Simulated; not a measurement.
# C₂H₄OS: what the fields show

Input file:

```
crystal:
  periodic: [false, false, false]
  atoms:
    - {symbol: S, position_ang: [-1.560666, 0.636295, -0.663862]}
    - {symbol: C, position_ang: [0.000136, 0.391058, 0.150294]}
    - {symbol: C, position_ang: [0.497982, -0.971532, 0.292265]}
    - {symbol: O, position_ang: [1.104203, -0.055524, -0.603939]}
    - {symbol: H, position_ang: [-1.317078, 1.892071, -1.073673]}
    - {symbol: H, position_ang: [0.240597, 1.127350, 0.911930]}
    - {symbol: H, position_ang: [1.086697, -1.237213, 1.165965]}
    - {symbol: H, position_ang: [-0.051872, -1.782494, -0.178971]}
basis:
  gaussian: {orbitals: def2-TZVPP}
hamiltonian: {xc: pbe0, dispersion: d4}
output: {orbitals: {seedname: orbitals}}
```

Run with:

```sh
dft run in.yaml --threads 2 --pin off --events-out ev --progress --plain --max-ram 4352MiB
```

Geometry: PBE0-D4/def2-TZVP.

All numbers below come from RKS PBE0-D4/def2-TZVPP.

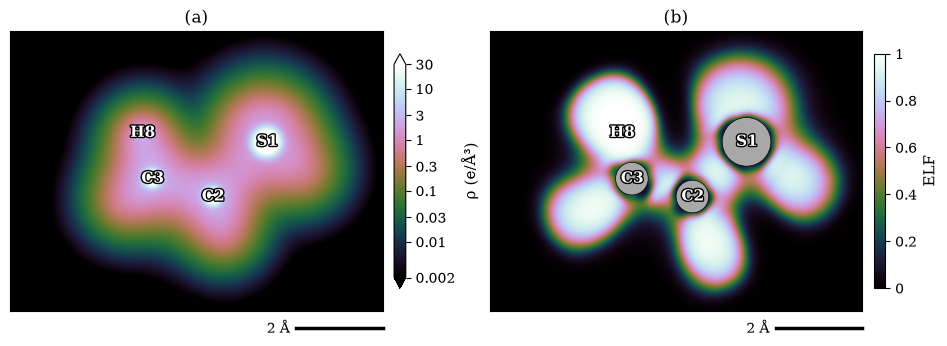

Figure 1. (a) total electron density; (b) electron localisation function on the plane of atoms S1, C2 and C3. Grey discs cover the atomic cores in the ELF map.

What do the fields say about this system?

Answer. The plane passes through S, C and H nuclei. C–C (1.46 Å): ρ is about 1.8 e/Å³ halfway; the ELF peaks at about 0.90 between the atoms, as expected for a covalent bond. C–S (1.78 Å): ρ at the midpoint is about 1.3 e/Å³; the ELF peaks at about 0.95 between the atoms (localised, covalent bonding). C–H (1.09 Å): ρ is about 2.1 e/Å³ halfway; the ELF climbs to about 1 towards the hydrogen, as it does in any bond to H: a covalent bond by its length. The ELF also peaks beside S1, away from the bonds: lone-pair regions.

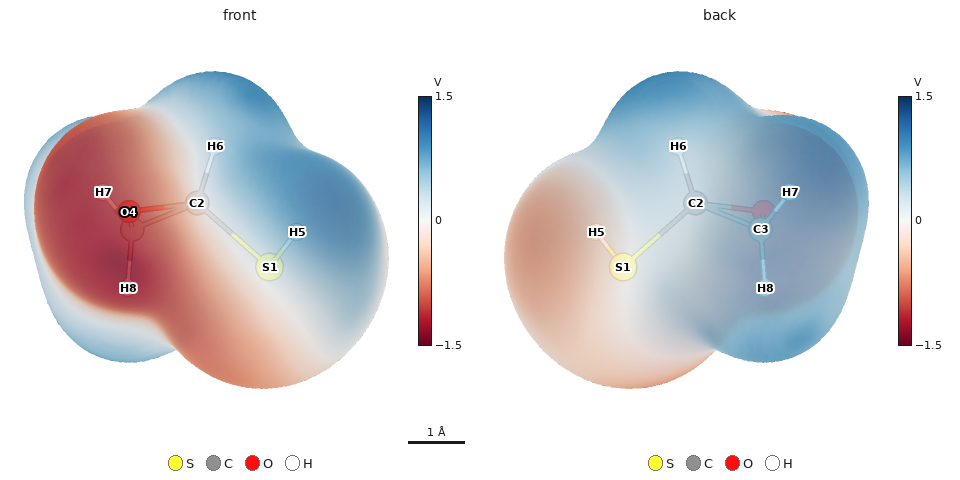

Figure 2. The molecular electrostatic potential painted on the density surface at 0.001 e/bohr³, seen from the front and from behind; the colour scale runs from red (negative) to blue (positive).

Describe the electrostatic potential map.

Answer. The most negative region (about −1.2 V) lies over O4, the most positive (about +1.0 V) over H5. O4 is a likely acceptor of a hydrogen bond.

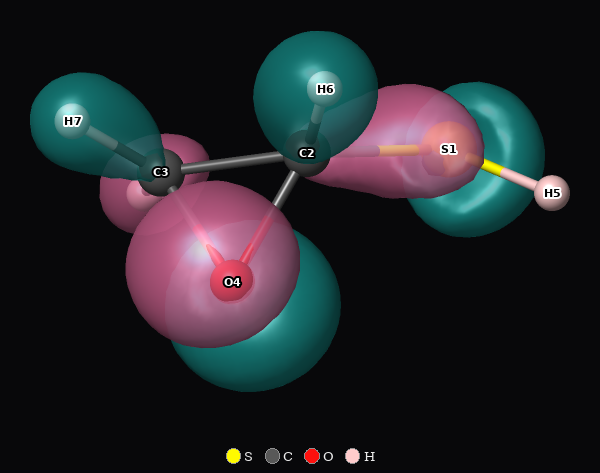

Figure 3. The HOMO−1 at ±0.15 Å⁻³ᐟ² (teal and pink are the two phases), seen from one side.

What is the character of this orbital?

Answer. It lies mainly on O4 (about 60 %), S1 (about 15 %), C2 (about 10 %) and C3 (about 5 %). Its energy is −8.22 eV.

Cost: the PBE0-D4/def2-TZVPP run behind this (8 atoms in its input) took 3 s (wall time) on 2 threads of Arm Neoverse V1. The host was shared, and the program was a development build.
